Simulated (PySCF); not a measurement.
**NMR shielding calculation, with input and output: C4H12Al2Cl2**

The run: NMR shielding calculation of C4H12Al2Cl2. Method and program: GIAO PBE0/pcSseg-1 Al:pcSseg-2 NMR shielding, non-relativistic, gas phase (PySCF 2.14.0).

The geometry comes from this level: PBE0-D3(BJ)/def2-SVP. It belongs to a series of runs on one base structure; here: bridge Cl. Figures and captions count atoms from 1; the log counts them from 0 in places.

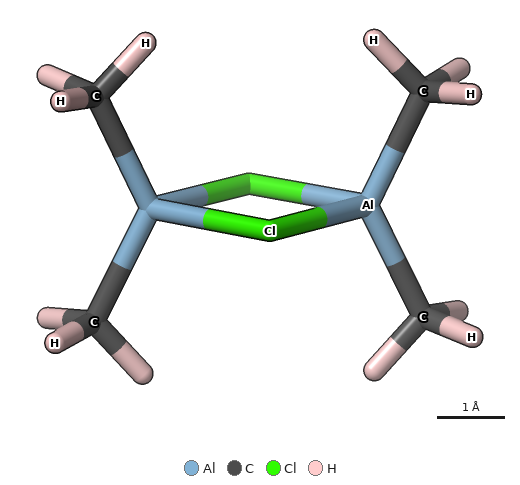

Figure 1. The input geometry (stick view, seen at a tilt). Sticks mark near contacts. Bond lengths as drawn: Al–C 1.94 to 1.95 Å, Al–Cl 2.33 Å and C–H 1.10 Å.

### Results in brief

```tsv
quantity	value
outcome	converged
total energy	−1564.364217 hartree
HOMO	−7.76 eV
LUMO	0.21 eV
dipole moment	0.02 D
isotropic shielding, Al	377.7 to 377.8 ppm
isotropic shielding, C	191.0 to 191.1 ppm
isotropic shielding, Cl	890.6 to 890.6 ppm
isotropic shielding, H	31.5 to 31.5 ppm
hardware	2 CPU threads, shared host
wall time	31 s (CPU time 78 s)
peak memory	2.2 GiB
```

### The input
```
{"job": {"kind": "nmr", "xc": "PBE0", "basis": {"default": "pcSseg-1", "Al": "pcSseg-2"}}, "charge": 0, "multiplicity": 1}
Al    -0.135801     1.530474     0.618275
C     -1.717668     2.534306     0.095834
C      1.318867     2.078598     1.787449
Cl     0.805214     0.593570    -1.296997
Al     0.120114    -1.525773    -0.615155
C      1.707009    -2.515761    -0.082083
C     -1.330769    -2.094935    -1.778897
Cl    -0.834884    -0.582806     1.290552
H     -2.328702     2.793311     0.976892
H     -2.357568     1.962624    -0.594879
H     -1.449095     3.479899    -0.403839
H      0.946922     2.330395     2.794612
H      2.073090     1.283776     1.899583
H      1.832005     2.972302     1.395054
H      2.315479    -2.785504    -0.961608
H      1.439574    -3.455165     0.429807
H      2.347492    -1.934390     0.599814
H     -0.956664    -2.386863    -2.774125
H     -1.856934    -2.968023    -1.357929
H     -2.075272    -1.295893    -1.923030
```

The first line tells a small driver script what to run in PySCF; the rest is the geometry in Å.

Launched with:
```bash
OMP_NUM_THREADS=2 python <driver script> task.json out
```

### Log
```
coarse grid: 18280 points
cycle   1  E = -1564.1978839554  dE =  1.719e-01  |g| = 7.058e-01  |ddm| = 3.794e+00
cycle   2  E = -1564.1667236526  dE =  3.116e-02  |g| = 7.759e-01  |ddm| = 1.139e+00
cycle   3  E = -1564.3236286948  dE = -1.569e-01  |g| = 4.596e-02  |ddm| = 6.338e-01
cycle   4  E = -1564.3241242471  dE = -4.956e-04  |g| = 2.134e-02  |ddm| = 7.383e-02
cycle   5  E = -1564.3242139187  dE = -8.967e-05  |g| = 1.893e-03  |ddm| = 2.108e-02
cycle   6  E = -1564.3242145931  dE = -6.744e-07  |g| = 9.225e-04  |ddm| = 3.276e-03
final grid: 156568 points
cycle   7  E = -1564.3641989785  dE = -4.184e-05  |g| = 8.988e-03  |ddm| = 2.075e-02
cycle   8  E = -1564.3641934360  dE =  5.543e-06  |g| = 9.808e-03  |ddm| = 1.347e-02
cycle   9  E = -1564.3642173691  dE = -2.393e-05  |g| = 7.349e-04  |ddm| = 7.383e-03
cycle  10  E = -1564.3642174595  dE = -9.040e-08  |g| = 1.461e-04  |ddm| = 8.013e-04
cycle  11  E = -1564.3642174645  dE = -5.074e-09  |g| = 2.920e-05  |ddm| = 1.841e-04
cycle  12  E = -1564.3642174647  dE = -1.546e-10  |g| = 7.140e-06  |ddm| = 3.170e-05
```

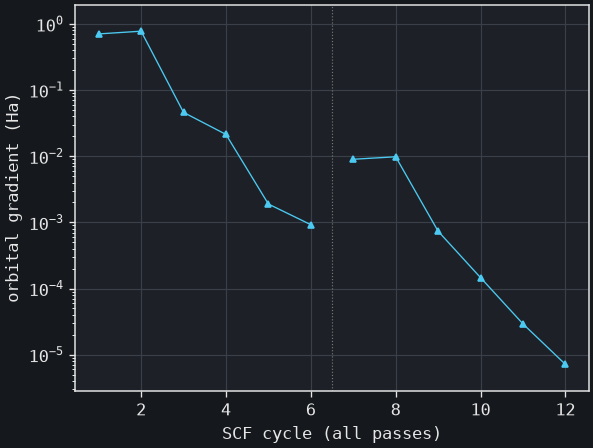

Figure 2. Convergence of the self-consistent field: orbital gradient against the SCF cycle. The dotted line marks the change from a coarse to the final integration grid. The first 6 cycles use a coarse grid, the final grid takes over at cycle 7, and the field converges after 12 cycles in all.

```
converged SCF energy = -1564.3642174647

GIAO shielding tensors (ppm)
atom      isotropic    diamagn.    paramagn.     s11        s22        s33       span
  0 Al     377.816     799.145    -421.329    287.784    306.125    539.539    251.755
  1 C      191.074     251.927     -60.853    189.242    189.507    194.473      5.230
  2 C      190.997     252.027     -61.031    189.231    189.403    194.356      5.125
  3 Cl     890.567    1154.482    -263.915    814.577    920.136    936.988    122.410
  4 Al     377.659     799.145    -421.486    287.187    305.786    540.005    252.817
  5 C      191.070     251.959     -60.889    189.324    189.493    194.393      5.069
  6 C      191.005     252.006     -61.000    189.259    189.341    194.416      5.156
  7 Cl     890.638    1154.512    -263.874    814.139    920.706    937.070    122.931
  8 H       31.536      29.154       2.382     27.275     28.426     38.907     11.632
  9 H       31.484      31.893      -0.409     26.523     30.728     37.202     10.679
 10 H       31.528      29.057       2.471     27.248     28.300     39.035     11.786
 11 H       31.534      29.150       2.384     27.270     28.365     38.968     11.698
 12 H       31.494      31.989      -0.495     26.524     30.780     37.178     10.655
 13 H       31.529      29.150       2.379     27.273     28.340     38.974     11.700
 14 H       31.534      29.170       2.365     27.284     28.402     38.916     11.632
 15 H       31.530      29.091       2.439     27.260     28.321     39.010     11.750
 16 H       31.479      31.923      -0.444     26.500     30.724     37.212     10.712
 17 H       31.531      29.084       2.447     27.256     28.311     39.025     11.768
 18 H       31.531      29.185       2.346     27.273     28.409     38.912     11.639
 19 H       31.484      31.925      -0.441     26.524     30.751     37.177     10.653
```

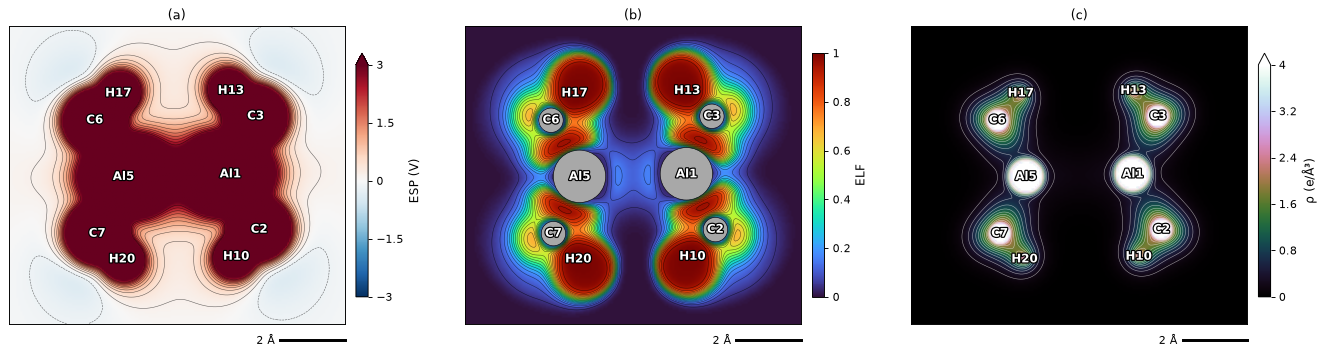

Figure 3. (a) molecular electrostatic potential; (b) ELF; (c) electron density on the plane of atoms C2, Al1 and C3. Grey discs, where drawn, cover atomic cores. C–H (1.10 Å): ρ is about 1.9 e/Å³ halfway; the ELF climbs to about 1 towards the hydrogen, as it does in any bond to H; a covalent bond by its length.

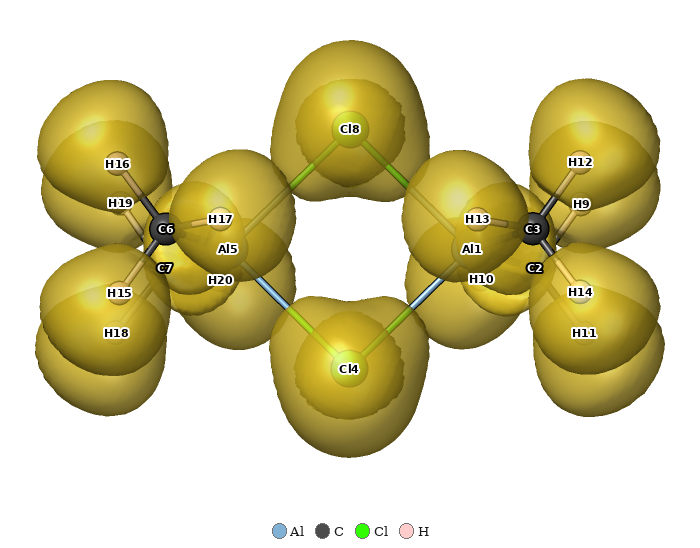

Figure 4. Isosurface of the ELF at 0.8 (yellow), seen from the side. Core shells and regions of very low density are left out. Profiles from the grid: C–Al (1.94 Å): the ELF peaks at about 0.95 between the atoms (a polar covalent bond). Al–Cl (2.33 Å): the ELF peaks at about 0.90 in the valence shell of Cl, 0.9 Å from its nucleus, and is about 0.80 at the midpoint.

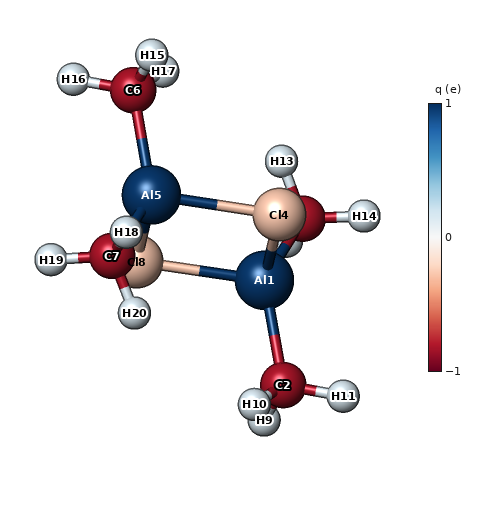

Figure 5. IAO charges, as the colour of each atom (ball-and-stick view, seen at a tilt; atoms are numbered from 1 in the order of the input). By element: Al +0.96, C −0.81, Cl −0.27 and H +0.15 e.

Hardware: 2 threads of AMD EPYC 9R45. The machine was shared with other jobs.
